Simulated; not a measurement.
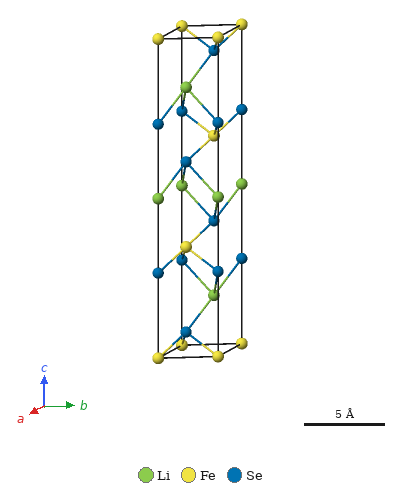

Fig. 1: The structure as given in the input (ball-and-stick view of the cell 3 times as large as that of the calculation, set on its symmetry axes, seen slightly off an axis). An atom can appear more than once, as a periodic image.

LiFeSe2: single-point calculation (part 1 of 3)

LiFeSe2 (R-3m, 4 atoms in the cell), computed with DFT LDA+U, spin-orbit coupling, plane waves, PAW, Ueff = 3 eV on Fe atom 2 d.

The structure was built on a prototype by a generator; it need not be a known phase. It belongs to a series of runs on one base structure; here: spin-orbit coupling, direction held.

**Input file**
```yaml
crystal:
  lattice:
    - [1.88746231, 1.08972687, 6.85220844]
    - [-1.88746231, 1.08972687, 6.85220844]
    - [0.0, -2.17945375, 6.85220844]
  atoms:
    - { symbol: Li, position: [0.5, 0.5, 0.5] }
    - { symbol: Fe, position: [0.0, 0.0, 0.0], spin: 5.0, spin_axis: [0.0, 0.0, 1.0] }
    - { symbol: Se, position: [0.2667, 0.2667, 0.2667] }
    - { symbol: Se, position: [0.7333, 0.7333, 0.7333] }
basis:
  ecutwfc: 420
  ecutrho_ratio: 4
kpoints:
  mp_grid: { grid: [6, 6, 6] }
hamiltonian:
  xc: lda
  hubbard:
    sites:
      - { site: 1, l: d, u_eff: 3.0, starting_ns: [{ occupation_matrix: s1 }] }
    occupation_matrices:
      s1:
        spinor_matrix:
          - [[0.97, 0.0], [0.0, 0.0], [0.0, 0.0], [0.0, 0.0], [0.0, 0.0], [0.0, 0.0], [0.0, 0.0], [0.0, 0.0], [0.0, 0.0], [0.0, 0.0]]
          - [[0.0, 0.0], [0.97, 0.0], [0.0, 0.0], [0.0, 0.0], [0.0, 0.0], [0.0, 0.0], [0.0, 0.0], [0.0, 0.0], [0.0, 0.0], [0.0, 0.0]]
          - [[0.0, 0.0], [0.0, 0.0], [0.97, 0.0], [0.0, 0.0], [0.0, 0.0], [0.0, 0.0], [0.0, 0.0], [0.0, 0.0], [0.0, 0.0], [0.0, 0.0]]
          - [[0.0, 0.0], [0.0, 0.0], [0.0, 0.0], [0.97, 0.0], [0.0, 0.0], [0.0, 0.0], [0.0, 0.0], [0.0, 0.0], [0.0, 0.0], [0.0, 0.0]]
          - [[0.0, 0.0], [0.0, 0.0], [0.0, 0.0], [0.0, 0.0], [0.97, 0.0], [0.0, 0.0], [0.0, 0.0], [0.0, 0.0], [0.0, 0.0], [0.0, 0.0]]
          - [[0.0, 0.0], [0.0, 0.0], [0.0, 0.0], [0.0, 0.0], [0.0, 0.0], [0.02, 0.0], [0.0, 0.0], [0.0, 0.0], [0.0, 0.0], [0.0, 0.0]]
          - [[0.0, 0.0], [0.0, 0.0], [0.0, 0.0], [0.0, 0.0], [0.0, 0.0], [0.0, 0.0], [0.02, 0.0], [0.0, 0.0], [0.0, 0.0], [0.0, 0.0]]
          - [[0.0, 0.0], [0.0, 0.0], [0.0, 0.0], [0.0, 0.0], [0.0, 0.0], [0.0, 0.0], [0.0, 0.0], [0.02, 0.0], [0.0, 0.0], [0.0, 0.0]]
          - [[0.0, 0.0], [0.0, 0.0], [0.0, 0.0], [0.0, 0.0], [0.0, 0.0], [0.0, 0.0], [0.0, 0.0], [0.0, 0.0], [0.02, 0.0], [0.0, 0.0]]
          - [[0.0, 0.0], [0.0, 0.0], [0.0, 0.0], [0.0, 0.0], [0.0, 0.0], [0.0, 0.0], [0.0, 0.0], [0.0, 0.0], [0.0, 0.0], [0.02, 0.0]]
    ns_hold: { iters: 8 }
scf:
  occupations: { method: gaussian, width: 0.05 }
  lower_state_search: "off"
  max_iter: 150
output:
  forces: true
  stress: true
  eigenvalues: true
  populations: true
  hubbard: { sites: [{ site: 1, l: d }] }
magnetization:
  noncollinear: true
  spin_orbit: true
  spin_locking: { lock_directions: true }
```

Hardware: 2 threads of Intel Xeon (Granite Rapids), 12 GiB of memory available, shared host.

Run as:
```bash
dft run input.yaml --threads 2 --pin off --max-ram 3072MiB --backend cpu --events-out ev --progress --plain --runs-dir out
```

**Output**
```
Warning: output.stress: scf.convergence.dr2_threshold = 1e-7 eV (the SCF's general default) is looser than the 4e-10 eV advised for a printed stress (1e-10 eV for each atom of the cell: 4). What an SCF threshold leaves in a stress goes as its square root, and in the free energy as the threshold itself, and one threshold admits the most on a small cell: of the crystals measured, under no hybrid functional and no lock of the moments, on runs that ended without the residual-converged pass, on stresses that held no estimate of that error, the worst erred by over 100 MPa in a component at 1e-7 eV an atom and by under 5 at 1e-10. Set scf.convergence.dr2_threshold to 4e-10 eV or tighter. The threshold is an SCF's pass mark: one that does not reach it within its budget of iterations ends unconverged, or closes short of it on a stop that the run arms, and scf.convergence.dr2_threshold's page says what that costs each kind of run
Warning: output.stress: the lock of the moments that magnetization.spin_locking holds to the close lets an SCF meet its threshold on dr2 anywhere within the lock's freeze window, and the stress can move with the moments there: no threshold on dr2 bounds that. The window is the square root of the freeze energy over magnetization.spin_locking.lambda. Set magnetization.spin_locking.freeze_energy_tol to 1e-7 of magnetization.spin_locking.lambda or tighter (1e-7 eV at magnetization.spin_locking.lambda's default), and hold the SCF's own gates tight with it: the threshold on dr2 and, on a non-collinear run, whose gate on the magnetisation can be let go, scf.convergence.magnetization_residual_energy_tol, under 2e-7 eV over the cell's volume in cubic angstroms (a run under these bars is not thereby shown to hold its stress)
basis.fft_grid_basis auto: the FFT boxes are laid along the combinations [[1, 0, -1], [0, 1, -1], [0, 0, 1]] of the cell's own vectors, 3.775, 3.775 and 7.190 Å long. The dense box has 27×27×50 points. Along the cell's own vectors, as sized, it would have 50×50×50, 3.43 times as many. Of the 6 symmetry operations that the crystal satisfies within crystal.symmetry.tolerance (time reversal apart; of a slab, those that keep its plane) the dense box along the cell's own vectors carries 6, and the one as laid loses 4 of those. basis.fft_grid_basis: typed keeps the cell's own vectors: state it where this run's energies or levels are differenced outside the engine with another run's, or held beside a run that keeps those vectors.
Li: projections on atomic orbitals take those of the free atom 1s2 2s1, of charge +0.00 (hamiltonian.pseudopotentials.projection_atoms); the dataset's partial waves leave at most 7.1e-14 of an orbital's norm unspanned inside its sphere
Fe: projections on atomic orbitals take those of the free atom [Ne] 3s2 3p6 3d6 4s2, of charge +0.00 (hamiltonian.pseudopotentials.projection_atoms); the dataset's partial waves leave at most 1.4e-9 of an orbital's norm unspanned inside its sphere
Se: projections on atomic orbitals take those of the free atom [Ar] 3d10 4s2 4p4, of charge +0.00 (hamiltonian.pseudopotentials.projection_atoms); the dataset's partial waves leave at most 1.8e-9 of an orbital's norm unspanned inside its sphere
Engine: dft, x86_64-unknown-linux-gnu
Pseudopotentials: kind: paw_fr
Pseudopotential: Li, paw_fr, valence charge 3, recommended cutoff 420 eV (normal), Li.paw#standard-fr
Pseudopotential: Fe, paw_fr, valence charge 16, recommended cutoff 420 eV (normal), Fe.paw#standard-fr
Pseudopotential: Se, paw_fr, valence charge 16, recommended cutoff 420 eV (normal), Se.paw#standard-fr
Functional definition: SPW92
  exchange = slater_x
  correlation = pw_c
Crystal: 4 atoms, lattice volume = 84.562 Å³
Basis set: ecut = 420 eV, 1655 PW (Γ), FFT grids on a1−a3, a2−a3, a3
Bands: 62, of which v1, the nominal top of the filled ones, is band 51 counted from 1 (50 counted from 0)
Symmetry: 6 space group operations + 6 with time reversal
Magnetic group: BNS 166.101 (UNI 1331), of the structure as read, at distance tolerance 4.4e-5 Å
k-points: 32 of 216 (time reversal used)
Projection manifold: j_resolved (fully-relativistic pseudo-atomic orbitals)
Non-local potential: Li, projectors of the file, l = 0: 3, l = 1: 4, l = 2: 2
Non-local potential: Fe, projectors of the file, l = 0: 3, l = 1: 4, l = 2: 6, l = 3: 2
Non-local potential: Se, projectors of the file, l = 0: 2, l = 1: 4, l = 2: 6, l = 3: 2
PAW form: soft (Blöchl's): semilocal exchange-correlation on the pseudo side does not see the compensation charge
PAW frozen core: Fe, regenerated for the run's functional, and the local potential with it (the file was generated under x = pbe(κ = 0.804, μ = 0.2195149727645171), c = pbe(β = 0.06672455060314922))
PAW frozen core: Se, regenerated for the run's functional, and the local potential with it (the file was generated under x = pbe(κ = 0.804, μ = 0.2195149727645171), c = pbe(β = 0.06672455060314922))
PAW one-centre angular grid: Li, 110 points (default); XC on 64 Gauss nodes
PAW one-centre angular grid: Fe, 590 points (default); XC on 64 Gauss nodes
PAW one-centre angular grid: Se, 590 points (default); XC on 64 Gauss nodes
Initial density: superposition of atomic densities (chi_scale 0.1, normalization cell, long waves kept (reshape's long-wave potential 0.03 eV rms))
Starting moments: Σ|m| = 5 μB on 1 of 4 sites
Initial wavefunctions: pseudopotential atomic-orbital guess
Functional: x = slater, c = lda
```

Time and hardware: the run behind this (4 atoms in its input) took 62 s on 2 threads of Intel Xeon 6975P-C (Granite Rapids). The machine was shared with other jobs. The program was a development build.
